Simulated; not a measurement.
**Geometry relaxation, with input and output: La$_{8}$Zr$_{2}$Ga$_{6}$O$_{24}$ (part 1 of 2)**

The run: geometry relaxation of La$_{8}$Zr$_{2}$Ga$_{6}$O$_{24}$ (defect cell, 40 atoms in the cell). Method and program: DFT, PBEsol, PAW, plane waves.

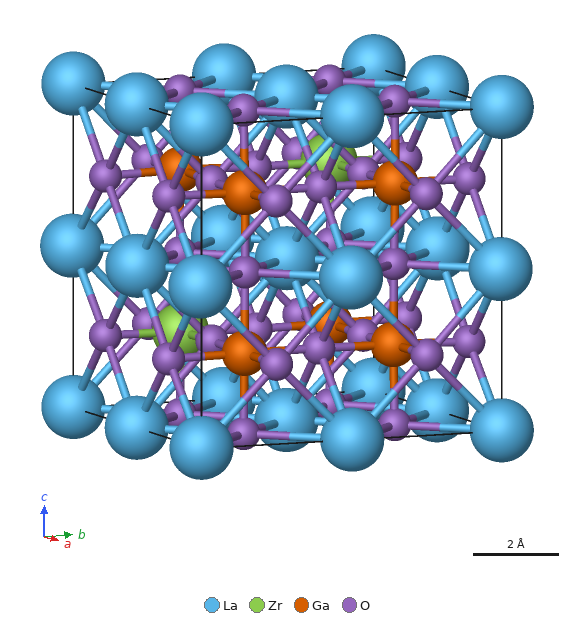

*The structure as given in the input (ball-and-stick view of the cell of the calculation, seen slightly off an axis).*

## The input
```yaml
crystal:
  lattice:
    - [7.729308, 0.000000, 0.000000]
    - [0.000000, 7.729308, 0.000000]
    - [0.000000, 0.000000, 7.729308]
  atoms:
    - { symbol: La, position: [0.998612, 0.000872, 0.002135] }
    - { symbol: La, position: [0.999105, 0.996608, 0.501166] }
    - { symbol: La, position: [0.999944, 0.502176, 0.000603] }
    - { symbol: La, position: [0.999332, 0.498387, 0.501814] }
    - { symbol: La, position: [0.497593, 0.998823, 0.000952] }
    - { symbol: La, position: [0.501277, 0.999069, 0.502247] }
    - { symbol: La, position: [0.499465, 0.496943, 0.998397] }
    - { symbol: La, position: [0.495811, 0.500267, 0.497885] }
    - { symbol: Zr, position: [0.250635, 0.250857, 0.253916] }
    - { symbol: Zr, position: [0.247566, 0.746226, 0.752696] }
    - { symbol: Ga, position: [0.248564, 0.249045, 0.754982] }
    - { symbol: Ga, position: [0.248531, 0.748429, 0.251239] }
    - { symbol: Ga, position: [0.755209, 0.247890, 0.250406] }
    - { symbol: Ga, position: [0.749798, 0.252028, 0.746664] }
    - { symbol: Ga, position: [0.744322, 0.748157, 0.249484] }
    - { symbol: Ga, position: [0.753124, 0.751302, 0.749952] }
    - { symbol: O, position: [0.251346, 0.248357, 0.997780] }
    - { symbol: O, position: [0.252651, 0.247542, 0.498239] }
    - { symbol: O, position: [0.244939, 0.748950, 0.000674] }
    - { symbol: O, position: [0.247440, 0.751821, 0.498659] }
    - { symbol: O, position: [0.744701, 0.249438, 0.000583] }
    - { symbol: O, position: [0.750199, 0.251927, 0.500791] }
    - { symbol: O, position: [0.750273, 0.750317, 0.001918] }
    - { symbol: O, position: [0.748246, 0.748652, 0.499740] }
    - { symbol: O, position: [0.002950, 0.248942, 0.247391] }
    - { symbol: O, position: [0.994751, 0.250890, 0.751365] }
    - { symbol: O, position: [0.002385, 0.750292, 0.248862] }
    - { symbol: O, position: [0.995845, 0.750550, 0.746937] }
    - { symbol: O, position: [0.502064, 0.247742, 0.256323] }
    - { symbol: O, position: [0.502842, 0.246767, 0.749047] }
    - { symbol: O, position: [0.504059, 0.750903, 0.247261] }
    - { symbol: O, position: [0.497650, 0.754753, 0.748507] }
    - { symbol: O, position: [0.253095, 0.998734, 0.255512] }
    - { symbol: O, position: [0.247695, 0.001715, 0.747608] }
    - { symbol: O, position: [0.250647, 0.502007, 0.248418] }
    - { symbol: O, position: [0.247124, 0.500732, 0.748597] }
    - { symbol: O, position: [0.748552, 0.997816, 0.245769] }
    - { symbol: O, position: [0.749873, 0.997833, 0.749074] }
    - { symbol: O, position: [0.748936, 0.497797, 0.252039] }
    - { symbol: O, position: [0.746523, 0.504864, 0.750102] }
  symmetry: { detect: false }
kpoints:
  mp_grid: { grid: [1, 1, 1], shift: [0.25, 0.25, 0.25] }
hamiltonian:
  xc: pbesol
scf:
  occupations: { method: fermi_dirac, width: 0.01 }
relax:
  f_tol: 0.03
  max_steps: 80
  escape_saddle: false
  adjacent_minimum: "off"
output:
  forces: true
  eigenvalues: true
  populations: true
```

Hardware: 8 threads of AMD EPYC, 14 GiB of memory available, shared host.

Launch command:
```bash
dft run in.yaml --threads 8 --pin off --max-ram 13300MiB --runs-dir r --events-out ev --progress --plain
```

## Log
```
La: projections on atomic orbitals take those of the free atom [Kr 4d10] 4f0 5s2 5p6 5d1 6s2, of charge +0.00 (hamiltonian.pseudopotentials.projection_atoms); the dataset's partial waves leave at most 1.9e-5 of an orbital's norm unspanned inside its sphere
Pseudopotentials: kind: paw
Functional definition: PBEsol
  exchange = pbesol_x
  correlation = pbesol_c
Crystal: 40 atoms, lattice volume = 461.766 Å³
Basis set: ecut = 420 eV, 9045 PW (Γ), exchange–correlation on 108×108×108 points (8 copies of the dense FFT grid, shifted against one another)
Bands: 207, of which v1, the nominal top of the filled ones, is band 167 counted from 1 (166 counted from 0)
Symmetry: 1 space group operations
k-points: 1
Non-local potential: La, projectors of the file, l = 0: 3, l = 1: 2, l = 2: 2, l = 3: 3
Non-local potential: Zr, projectors of the file, l = 0: 3, l = 1: 2, l = 2: 2, l = 3: 2
Non-local potential: Ga, projectors of the file, l = 0: 2, l = 1: 2, l = 2: 3, l = 3: 1
Non-local potential: O, projectors of the file, l = 0: 2, l = 1: 2, l = 2: 1
PAW form: soft (Blöchl's): semilocal exchange-correlation on the pseudo side does not see the compensation charge
PAW frozen core: La, regenerated for the run's functional, and the local potential with it (the file was generated under x = pbe(κ = 0.804, μ = 0.2195149727645171), c = pbe(β = 0.06672455060314922))
PAW frozen core: Zr, regenerated for the run's functional, and the local potential with it (the file was generated under x = pbe(κ = 0.804, μ = 0.2195149727645171), c = pbe(β = 0.06672455060314922))
PAW frozen core: Ga, regenerated for the run's functional, and the local potential with it (the file was generated under x = pbe(κ = 0.804, μ = 0.2195149727645171), c = pbe(β = 0.06672455060314922))
PAW frozen core: O, regenerated for the run's functional, and the local potential with it (the file was generated under x = pbe(κ = 0.804, μ = 0.2195149727645171), c = pbe(β = 0.06672455060314922))
PAW one-centre angular grid: La, 590 points (default); XC on 64 Gauss nodes
PAW one-centre angular grid: Zr, 590 points (default); XC on 64 Gauss nodes
PAW one-centre angular grid: Ga, 590 points (default); XC on 64 Gauss nodes
PAW one-centre angular grid: O, 110 points (default); XC on 64 Gauss nodes
Initial density: superposition of atomic densities (neutral atoms: chi_scale 0, normalization atom), corrected by the library's trained network
Initial wavefunctions: pseudopotential atomic-orbital guess
Functional: x = pbesol(κ = 0.804, μ = 0.12345679012345678), c = pbesol(β = 0.046)
SCF iter   1: F=—  HF=-93515.957698 eV  |F-HF|=—  |Δ(HF+E_count)|=         —  Δρ=2.39e-2  dr2=2.82e0  ethr=1.77e-3  ⟨swp⟩=5.0  Hψ=698  notcnv=0
preconditioner: auto → Resta (q_TF=auto, 2.585 Å⁻¹)  ε∞=6.3  [insulator: Δε(μ)=0.079 eV  Ē_g=13.309 eV  σ=0.010 eV  W_gap=0.96  n_scr=146 (ndim 8)  ℏωp=30.6 eV  f_vac=0.000  D(μ)=7.56/eV (n_scr^D=32)  ε∞_Penn≈6.3]
SCF iter   2: F=—  HF=-93515.322385 eV  |F-HF|=—  |Δ(HF+E_count)|=   6.35e-1  Δρ=4.53e-3  dr2=9.51e-2  ethr=8.46e-4  ⟨swp⟩=3.0  Hψ=345  notcnv=0  defer=19
SCF iter   3: F=—  HF=-93515.309882 eV  |F-HF|=—  |Δ(HF+E_count)|=   1.25e-2  Δρ=2.32e-3  dr2=2.95e-2  ethr=2.85e-5  ⟨swp⟩=5.0  Hψ=407  notcnv=0  defer=19
SCF iter   4: F=—  HF=-93515.304617 eV  |F-HF|=—  |Δ(HF+E_count)|=   5.27e-3  Δρ=9.44e-4  dr2=6.06e-3  ethr=8.83e-6  ⟨swp⟩=6.0  Hψ=301  notcnv=0  defer=19
SCF iter   5: F=—  HF=-93515.305531 eV  |F-HF|=—  |Δ(HF+E_count)|=   9.13e-4  Δρ=2.77e-4  dr2=3.17e-4  ethr=1.82e-6  ⟨swp⟩=3.0  Hψ=332  notcnv=0  defer=19
SCF iter   6: F=—  HF=-93515.305554 eV  |F-HF|=—  |Δ(HF+E_count)|=   2.31e-5  Δρ=1.25e-4  dr2=5.83e-5  ethr=9.49e-8  ⟨swp⟩=2.0  Hψ=354  notcnv=0  defer=19
SCF iter   7: F=-93515.305543 eV  HF=-93515.305545 eV  |F-HF|=2.07e-6  |Δ(HF+E_count)|=   8.20e-6  Δρ=3.66e-5  dr2=4.59e-6  ethr=6.74e-9  ⟨swp⟩=17.0  Hψ=1097  notcnv=0
SCF 1 converged in 7 iterations: F = -93515.305543 eV  dr2 = 4.59e-6
  greatest PAW one-centre occupation: 0.999 electrons in one spin orbital (limit 2), on the Ga atom at site 11 (counted from 0), in its partial waves of l = 2
relax step   1: F+E_penalty+E_count = -93515.30554331 eV  Δ(F+E_penalty+E_count) = +0.000e0 eV  max|allowed force component| = 4.183e0 eV/Å  Δτ_max = 0.0000 Å  (7 SCF iters, dr2 threshold 2.25e-5 eV, accepted)
Initial density: handed on by an earlier stage of this run
Initial wavefunctions: those handed on with the density
iter 1 solved again at ethr=1.17e-3 eV; its pass at ethr=3.10e-3 eV (dr2=3.92e0 eV) is discarded
SCF iter   1: F=—  HF=-93517.565278 eV  |F-HF|=—  |Δ(HF+E_count)|=         —  Δρ=1.71e-2  dr2=3.99e0  ethr=1.17e-3  ⟨swp⟩=1.0  Hψ=896  notcnv=0  defer=3
preconditioner: auto → Resta (q_TF=auto, 2.585 Å⁻¹)  ε∞=6.1  [insulator: Δε(μ)=0.381 eV  Ē_g=13.596 eV  σ=0.010 eV  W_gap=1.00  n_scr=146 (ndim 8)  ℏωp=30.6 eV  f_vac=0.000  D(μ)=0.00/eV (n_scr^D=0)  ε∞_Penn≈6.1]
SCF iter   2: F=—  HF=-93516.832808 eV  |F-HF|=—  |Δ(HF+E_count)|=   7.32e-1  Δρ=7.82e-3  dr2=9.97e-1  ethr=1.17e-3  ⟨swp⟩=7.0  Hψ=323  notcnv=0  defer=3
SCF iter   3: F=—  HF=-93516.589639 eV  |F-HF|=—  |Δ(HF+E_count)|=   2.43e-1  Δρ=3.36e-3  dr2=6.11e-2  ethr=2.99e-4  ⟨swp⟩=4.0  Hψ=424  notcnv=0  defer=20
SCF iter   4: F=—  HF=-93516.579666 eV  |F-HF|=—  |Δ(HF+E_count)|=   9.97e-3  Δρ=1.36e-3  dr2=6.26e-3  ethr=1.83e-5  ⟨swp⟩=3.0  Hψ=397  notcnv=0  defer=20
SCF iter   5: F=—  HF=-93516.578338 eV  |F-HF|=—  |Δ(HF+E_count)|=   1.33e-3  Δρ=3.93e-4  dr2=1.63e-3  ethr=1.87e-6  ⟨swp⟩=5.0  Hψ=390  notcnv=0  defer=20
SCF iter   6: F=—  HF=-93516.577983 eV  |F-HF|=—  |Δ(HF+E_count)|=   3.54e-4  Δρ=1.24e-4  dr2=1.46e-4  ethr=4.88e-7  ⟨swp⟩=2.0  Hψ=382  notcnv=0  defer=20
SCF iter   7: F=-93516.577957 eV  HF=-93516.577969 eV  |F-HF|=1.16e-5  |Δ(HF+E_count)|=   1.44e-5  Δρ=6.57e-5  dr2=1.70e-5  ethr=2.99e-8  ⟨swp⟩=14.0  Hψ=1207  notcnv=0
SCF 2 converged in 7 iterations: F = -93516.577957 eV  dr2 = 1.70e-5
relax step   2: F+E_penalty+E_count = -93516.57795728 eV  Δ(F+E_penalty+E_count) = -1.272e0 eV  max|allowed force component| = 1.679e0 eV/Å  Δτ_max = 0.1950 Å  (7 SCF iters, dr2 threshold 1.00e-4 eV, accepted)
iter 1 solved again at ethr=4.66e-4 eV; its pass at ethr=3.10e-3 eV (dr2=1.56e0 eV) is discarded
preconditioner: auto → Resta (q_TF=auto, 2.585 Å⁻¹)  ε∞=6.0  [insulator: Δε(μ)=0.105 eV  Ē_g=13.652 eV  σ=0.010 eV  W_gap=0.99  n_scr=146 (ndim 8)  ℏωp=30.6 eV  f_vac=0.000  D(μ)=2.12/eV (n_scr^D=6)  ε∞_Penn≈6.0]
relax step   3: F+E_penalty+E_count = -93517.07695964 eV  Δ(F+E_penalty+E_count) = -4.990e-1 eV  max|allowed force component| = 6.413e-1 eV/Å  Δτ_max = 0.2000 Å  (7 SCF iters, dr2 threshold 1.00e-4 eV, accepted)
preconditioner: auto → Resta (q_TF=auto, 2.585 Å⁻¹)  ε∞=6.0  [insulator: Δε(μ)=0.078 eV  Ē_g=13.700 eV  σ=0.010 eV  W_gap=0.96  n_scr=146 (ndim 8)  ℏωp=30.6 eV  f_vac=0.000  D(μ)=7.84/eV (n_scr^D=32)  ε∞_Penn≈6.0]
relax step   4: F+E_penalty+E_count = -93517.75612798 eV  Δ(F+E_penalty+E_count) = -6.792e-1 eV  max|allowed force component| = 5.899e-1 eV/Å  Δτ_max = 0.2000 Å  (6 SCF iters, dr2 threshold 6.00e-5 eV, accepted)
preconditioner: auto → Resta (q_TF=auto, 2.585 Å⁻¹)  ε∞=5.8  [insulator: Δε(μ)=0.145 eV  Ē_g=13.915 eV  σ=0.010 eV  W_gap=1.00  n_scr=146 (ndim 8)  ℏωp=30.6 eV  f_vac=0.000  D(μ)=0.28/eV (n_scr^D=0)  ε∞_Penn≈5.8]
relax step   5: F+E_penalty+E_count = -93518.45914069 eV  Δ(F+E_penalty+E_count) = -7.030e-1 eV  max|allowed force component| = 5.648e-1 eV/Å  Δτ_max = 0.1920 Å  (6 SCF iters, dr2 threshold 5.08e-5 eV, accepted)
preconditioner: auto → Resta (q_TF=auto, 2.585 Å⁻¹)  ε∞=5.7  [insulator: Δε(μ)=0.185 eV  Ē_g=14.122 eV  σ=0.010 eV  W_gap=1.00  n_scr=146 (ndim 8)  ℏωp=30.6 eV  f_vac=0.000  D(μ)=0.04/eV (n_scr^D=0)  ε∞_Penn≈5.7]
relax step   6: F+E_penalty+E_count = -93518.66141586 eV  Δ(F+E_penalty+E_count) = -2.023e-1 eV  max|allowed force component| = 4.136e-1 eV/Å  Δτ_max = 0.1035 Å  (6 SCF iters, dr2 threshold 1.00e-4 eV, accepted)
preconditioner: auto → Resta (q_TF=auto, 2.585 Å⁻¹)  ε∞=5.7  [insulator: Δε(μ)=0.317 eV  Ē_g=14.127 eV  σ=0.010 eV  W_gap=1.00  n_scr=146 (ndim 8)  ℏωp=30.6 eV  f_vac=0.000  D(μ)=0.00/eV (n_scr^D=0)  ε∞_Penn≈5.7]
relax step   7: F+E_penalty+E_count = -93518.77563212 eV  Δ(F+E_penalty+E_count) = -1.142e-1 eV  max|allowed force component| = 2.616e-1 eV/Å  Δτ_max = 0.2000 Å  (6 SCF iters, dr2 threshold 9.18e-5 eV, accepted)
preconditioner: auto → Resta (q_TF=auto, 2.585 Å⁻¹)  ε∞=5.7  [insulator: Δε(μ)=0.299 eV  Ē_g=14.087 eV  σ=0.010 eV  W_gap=1.00  n_scr=146 (ndim 8)  ℏωp=30.6 eV  f_vac=0.000  D(μ)=0.00/eV (n_scr^D=0)  ε∞_Penn≈5.7]
relax step   8: F+E_penalty+E_count = -93518.84228870 eV  Δ(F+E_penalty+E_count) = -6.666e-2 eV  max|allowed force component| = 2.194e-1 eV/Å  Δτ_max = 0.0804 Å  (6 SCF iters, dr2 threshold 2.74e-5 eV, accepted)
preconditioner: auto → Resta (q_TF=auto, 2.585 Å⁻¹)  ε∞=5.7  [insulator: Δε(μ)=0.325 eV  Ē_g=14.074 eV  σ=0.010 eV  W_gap=1.00  n_scr=146 (ndim 8)  ℏωp=30.6 eV  f_vac=0.000  D(μ)=0.00/eV (n_scr^D=0)  ε∞_Penn≈5.7]
relax step   9: F+E_penalty+E_count = -93518.84486921 eV  Δ(F+E_penalty+E_count) = -2.581e-3 eV  max|allowed force component| = 1.827e-1 eV/Å  Δτ_max = 0.0237 Å  (5 SCF iters, dr2 threshold 1.93e-5 eV, accepted)
preconditioner: auto → Resta (q_TF=auto, 2.585 Å⁻¹)  ε∞=5.7  [insulator: Δε(μ)=0.367 eV  Ē_g=14.079 eV  σ=0.010 eV  W_gap=1.00  n_scr=146 (ndim 8)  ℏωp=30.6 eV  f_vac=0.000  D(μ)=0.00/eV (n_scr^D=0)  ε∞_Penn≈5.7]
relax step  10: F+E_penalty+E_count = -93518.85780097 eV  Δ(F+E_penalty+E_count) = -1.293e-2 eV  max|allowed force component| = 9.646e-2 eV/Å  Δτ_max = 0.0524 Å  (5 SCF iters, dr2 threshold 2.31e-5 eV, accepted)
preconditioner: auto → Resta (q_TF=auto, 2.585 Å⁻¹)  ε∞=5.7  [insulator: Δε(μ)=0.346 eV  Ē_g=14.077 eV  σ=0.010 eV  W_gap=1.00  n_scr=146 (ndim 8)  ℏωp=30.6 eV  f_vac=0.000  D(μ)=0.00/eV (n_scr^D=0)  ε∞_Penn≈5.7]
relax step  11: F+E_penalty+E_count = -93518.86247413 eV  Δ(F+E_penalty+E_count) = -4.673e-3 eV  max|allowed force component| = 3.438e-2 eV/Å  Δτ_max = 0.0181 Å  (5 SCF iters, dr2 threshold 2.59e-6 eV, accepted)
preconditioner: auto → Resta (q_TF=auto, 2.585 Å⁻¹)  ε∞=5.7  [insulator: Δε(μ)=0.335 eV  Ē_g=14.077 eV  σ=0.010 eV  W_gap=1.00  n_scr=146 (ndim 8)  ℏωp=30.6 eV  f_vac=0.000  D(μ)=0.00/eV (n_scr^D=0)  ε∞_Penn≈5.7]
relax step  12: F+E_penalty+E_count = -93518.86280910 eV  Δ(F+E_penalty+E_count) = -3.350e-4 eV  max|allowed force component| = 3.008e-2 eV/Å  Δτ_max = 0.0195 Å  (7 SCF iters, accepted)
preconditioner: auto → Resta (q_TF=auto, 2.585 Å⁻¹)  ε∞=5.7  [insulator: Δε(μ)=0.338 eV  Ē_g=14.080 eV  σ=0.010 eV  W_gap=1.00  n_scr=146 (ndim 8)  ℏωp=30.6 eV  f_vac=0.000  D(μ)=0.00/eV (n_scr^D=0)  ε∞_Penn≈5.7]
relax step  13: F+E_penalty+E_count = -93518.86299101 eV  Δ(F+E_penalty+E_count) = -1.819e-4 eV  max|allowed force component| = 4.049e-2 eV/Å  Δτ_max = 0.0050 Å  (6 SCF iters, accepted)
preconditioner: auto → Resta (q_TF=auto, 2.585 Å⁻¹)  ε∞=5.7  [insulator: Δε(μ)=0.329 eV  Ē_g=14.080 eV  σ=0.010 eV  W_gap=1.00  n_scr=146 (ndim 8)  ℏωp=30.6 eV  f_vac=0.000  D(μ)=0.00/eV (n_scr^D=0)  ε∞_Penn≈5.7]
SCF iter   2: F=—  HF=-93518.862735 eV  |F-HF|=—  |Δ(HF+E_count)|=   2.20e-4  Δρ=3.41e-4  dr2=4.11e-4  ethr=4.74e-7  ⟨swp⟩=2.0  Hψ=306  notcnv=0  defer=27
SCF iter   3: F=—  HF=-93518.863626 eV  |F-HF|=—  |Δ(HF+E_count)|=   8.91e-4  Δρ=1.38e-4  dr2=1.12e-4  ethr=1.23e-7  ⟨swp⟩=2.0  Hψ=307  notcnv=0  defer=27
SCF iter   4: F=—  HF=-93518.863608 eV  |F-HF|=—  |Δ(HF+E_count)|=   1.73e-5  Δρ=3.25e-5  dr2=4.42e-6  ethr=3.36e-8  ⟨swp⟩=2.0  Hψ=247  notcnv=0  defer=27
SCF iter   5: F=-93518.863608 eV  HF=-93518.863608 eV  |F-HF|=3.56e-7  |Δ(HF+E_count)|=   1.12e-7  Δρ=1.23e-5  dr2=6.91e-7  ethr=3.76e-10  ⟨swp⟩=13.0  Hψ=1023  notcnv=0
SCF 14 converged in 5 iterations: F = -93518.863608 eV  dr2 = 6.91e-7
  greatest PAW one-centre occupation: 0.998 electrons in one spin orbital (limit 2), on the Ga atom at site 11 (counted from 0), in its partial waves of l = 2
relax step  14: F+E_penalty+E_count = -93518.86360783 eV  Δ(F+E_penalty+E_count) = -6.168e-4 eV  max|allowed force component| = 6.931e-3 eV/Å  Δτ_max = 0.0117 Å  (5 SCF iters, dr2 threshold 1.26e-6 eV, accepted)
iter 1 solved again at ethr=2.08e-10 eV; its pass at ethr=3.10e-3 eV (dr2=6.94e-7 eV) is discarded
```
